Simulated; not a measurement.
## Run report: GeH₂Cl, nudged elastic band

GeH₂Cl, multiplicity 2, computed with UKS B3LYP-D4/def2-TZVP.

It belongs to a series of runs on one base structure; here: band between the two ends. Figures and captions count atoms from 1; the log counts them from 0 in places.

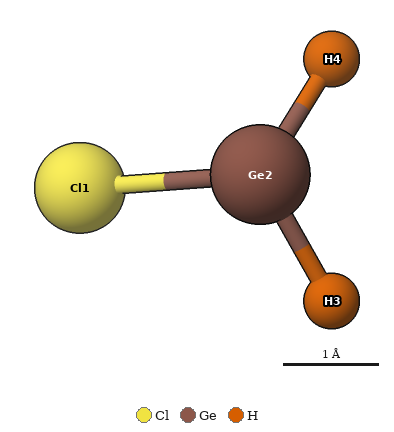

Figure 1. The starting structure (ball-and-stick view, seen at a tilt; atoms are numbered from 1 in the order of the input). Sticks mark near contacts.

**The input**
```yaml
crystal:
  periodic: [false, false, false]
  atoms:
    - { symbol: Cl, position_ang: [-1.574392, 0.31018, 1.001314] }
    - { symbol: Ge, position_ang: [0.11008, -0.462428, -0.14561] }
    - { symbol: H, position_ang: [0.076395, 0.262905, -1.516768] }
    - { symbol: H, position_ang: [1.387908, -0.110647, 0.661064] }
magnetization:
  spin_polarized: true
  initial_magnetization: 1
basis:
  gaussian: { orbitals: def2-TZVP }
hamiltonian:
  xc: b3lyp
  dispersion: d4
neb:
  order_check: false
  images: 5
  f_tol: 0.03
  max_iterations: 60
  initial_path: idpp
  final_atoms:
    - { symbol: Cl, position_ang: [-1.60876105, 0.11327991, 0.98823832] }
    - { symbol: Ge, position_ang: [0.26284947, 0.41283712, -0.08747987] }
    - { symbol: H, position_ang: [0.01719195, -0.07627646, -1.53930021] }
    - { symbol: H, position_ang: [1.32871063, -0.44983056, 0.63854176] }
```

Run on 2 threads of Intel Xeon (Granite Rapids), 16 GiB of memory available, shared host.

Command:
```bash
dft run input.yaml --threads 2 --pin off --max-ram 3072MiB --backend cpu --events-out ev --progress --plain --runs-dir out
```

**What the program printed**
```
Engine: dft, x86_64-unknown-linux-gnu
Functional definition: B3LYP
  parameter a0 = 0.2
  parameter ax = 0.72
  parameter ac = 0.81
  exchange = (1 - a0 - ax)*slater_x + ax*b88_x + a0*exact_x
  correlation = (1 - ac)*vwn_rpa_c + ac*lyp_c
740 factors; their error is unknown
mean field evaluation 1: about -69074.5208 eV, gradient 1.5e1 eV
mean field evaluation 2: about -69074.3017 eV, gradient 1.9e1 eV
mean field evaluation 4: about -69075.2142 eV, gradient 6.2e-1 eV
mean field evaluation 8: about -69075.4636 eV, gradient 9.0e-2 eV
mean field evaluation 16: about -69075.4636 eV, gradient 3.5e-5 eV
mean field -69075.46363946 eV, -2538.4764677193 hartree, gradient 3.5e-5 eV, S^2 0.751666; 0 other end points of the search recorded, 0 dependent functions left out
the calculation of the forces begins
reference -69075.46385683 eV, -2538.4764757076 hartree; 26, 25 occupied and 71, 72 virtual orbitals, 740 factors
740 factors; their error is unknown
mean field evaluation 32: about -69075.4636 eV, gradient 3.5e-5 eV
mean field -69075.46363940 eV, -2538.4764677169 hartree, gradient 3.5e-5 eV, S^2 0.751666; 0 other end points of the search recorded, 0 dependent functions left out
[... from here on the field's lines of each further geometry are left out, up to the last ...]
NEB iter   1: max|band force component| = 1.167e0 eV/Å  barrier→ = 0.5972 eV  barrier← = 0.5972 eV  Δτ_max = 0.0324 Å  (207 SCF iters)
NEB iter   2: max|band force component| = 1.205e-1 eV/Å  barrier→ = 0.5556 eV  barrier← = 0.5556 eV  CI = image 3  Δτ_max = 0.0112 Å  (144 SCF iters)
the calculation of the forces begins
reference -69075.36181296 eV, -2538.4727256643 hartree; 26, 25 occupied and 71, 72 virtual orbitals, 740 factors
740 factors; their error is unknown
mean field -69074.91014940 eV, -2538.4561273347 hartree, gradient 3.1e-5 eV, S^2 0.753656; 1 other end points of the search recorded, 0 dependent functions left out
the calculation of the forces begins
reference -69074.91037568 eV, -2538.4561356504 hartree; 26, 25 occupied and 71, 72 virtual orbitals, 740 factors
NEB iter   3: max|band force component| = 1.845e-2 eV/Å  barrier→ = 0.5548 eV  barrier← = 0.5548 eV  CI = image 3  Δτ_max = 0.0000 Å  (307 SCF iters)
```

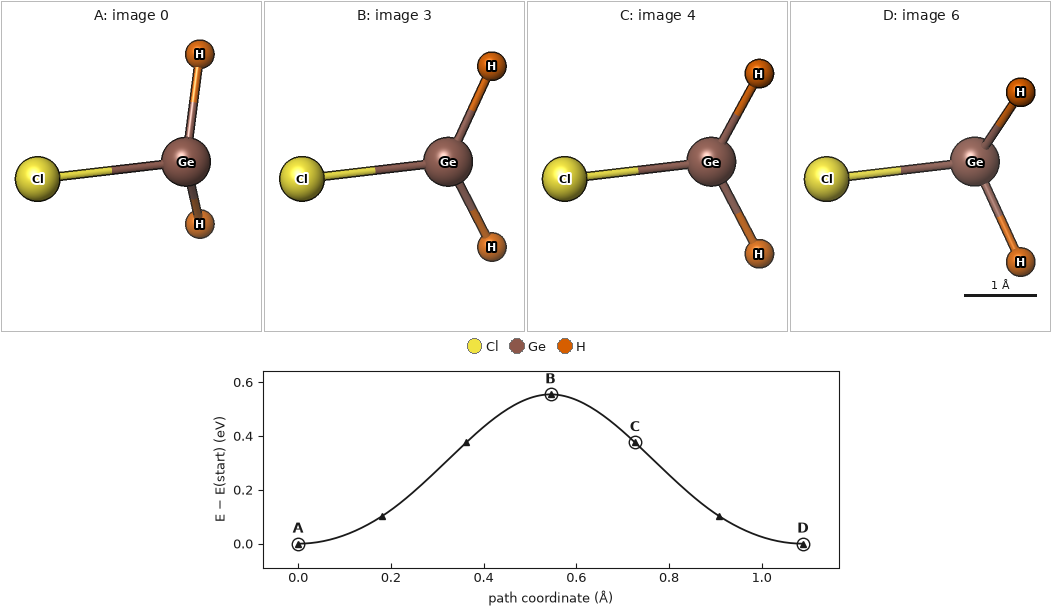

Figure 2. Images of the last band (counted from 0; ball-and-stick, seen at a tilt) above the energy along the path; the line is a cubic interpolation that uses the forces. The highest image is number 3, 0.555 eV above the start and 0.555 eV above the end (the climbing image); start and end have the same energy. The path is 1.09 Å long. The band converged in 3 iterations.

```
Total energy: -69075.01573054 eV, -2538.4600073699 hartree
Atom 0 at    -1.662535    -0.134118     0.978186 Å, force    -0.012929    -0.001045     0.007607 eV/Å
Atom 1 at     0.184412     0.014880    -0.108503 Å, force     0.011991     0.000976    -0.007054 eV/Å
Atom 2 at     0.040566     0.258572    -1.594720 Å, force     0.006128    -0.001578     0.009121 eV/Å
Atom 3 at     1.437548    -0.139324     0.725037 Å, force    -0.005190     0.001646    -0.009674 eV/Å
Dipole moment:     0.297264     0.023981    -0.174902 e Å
this run last wrote the band of iteration 3 to [file]
```

**The last band as extended XYZ (Å, eV, eV/Å)**
```
4
Properties=species:S:1:pos:R:3:forces:R:3 image=0 energy=-69075.57026
Cl   -1.5744    0.3102    1.0013    0.0044  -0.0028  -0.0031
Ge    0.1101   -0.4624   -0.1456   -0.0046   0.0046   0.0035
H     0.0764    0.2629   -1.5168    0.0014  -0.0013   0.0021
H     1.3879   -0.1106    0.6611   -0.0013  -0.0005  -0.0025
4
Properties=species:S:1:pos:R:3:forces:R:3 image=1 energy=-69075.46732
Cl   -1.6263    0.1742    1.0093    0.0745   0.2198  -0.0072
Ge    0.1469   -0.3175   -0.1429   -0.1021  -0.9570  -0.1027
H     0.0552    0.2666   -1.5699    0.0885   0.3473   0.1791
H     1.4242   -0.1233    0.7035   -0.0610   0.3899  -0.0692
4
Properties=species:S:1:pos:R:3:forces:R:3 image=2 energy=-69075.19333
Cl   -1.6539    0.0236    1.0000    0.0124   0.3196   0.0473
Ge    0.1730   -0.1532   -0.1305   -0.0891  -1.3820  -0.1834
H     0.0444    0.2631   -1.5906    0.0646   0.5237   0.1117
H     1.4365   -0.1335    0.7211    0.0120   0.5387   0.0244
4
Properties=species:S:1:pos:R:3:forces:R:3 image=3 energy=-69075.01550
Cl   -1.6625   -0.1341    0.9782   -0.0129  -0.0010   0.0076
Ge    0.1844    0.0149   -0.1085    0.0120   0.0010  -0.0071
H     0.0406    0.2586   -1.5947    0.0061  -0.0016   0.0091
H     1.4375   -0.1393    0.7250   -0.0052   0.0016  -0.0097
4
Properties=species:S:1:pos:R:3:forces:R:3 image=4 energy=-69075.19334
Cl   -1.6586   -0.2908    0.9489    0.0029  -0.3184  -0.0564
Ge    0.1781    0.1815   -0.0761   -0.0479   1.3710   0.2640
H     0.0442    0.2529   -1.5923    0.0488  -0.5338  -0.0602
H     1.4363   -0.1436    0.7194   -0.0038  -0.5188  -0.1475
4
Properties=species:S:1:pos:R:3:forces:R:3 image=5 energy=-69075.46733
Cl   -1.6355   -0.4373    0.9099    0.0681  -0.2082  -0.0767
Ge    0.1568    0.3420   -0.0357   -0.0737   0.9428   0.2061
H     0.0548    0.2426   -1.5737    0.0775  -0.3886   0.0595
H     1.4239   -0.1473    0.6996   -0.0720  -0.3460  -0.1888
4
Properties=species:S:1:pos:R:3:forces:R:3 image=6 energy=-69075.57026
Cl   -1.5895   -0.5550    0.8620    0.0046   0.0035  -0.0022
Ge    0.1265    0.4808    0.0063   -0.0046  -0.0056   0.0018
H     0.0757    0.2239   -1.5231    0.0015   0.0006   0.0026
H     1.3872   -0.1497    0.6548   -0.0014   0.0014  -0.0022
```

**Summary**

- outcome: converged
- highest image above the start: 0.555 eV
- highest image above the end: 0.555 eV
- wall time: 22 s (CPU time 42 s)
- peak memory: 0.24 GiB

**Remarks**

Whether the highest image is a saddle point, and of what order, was not checked.
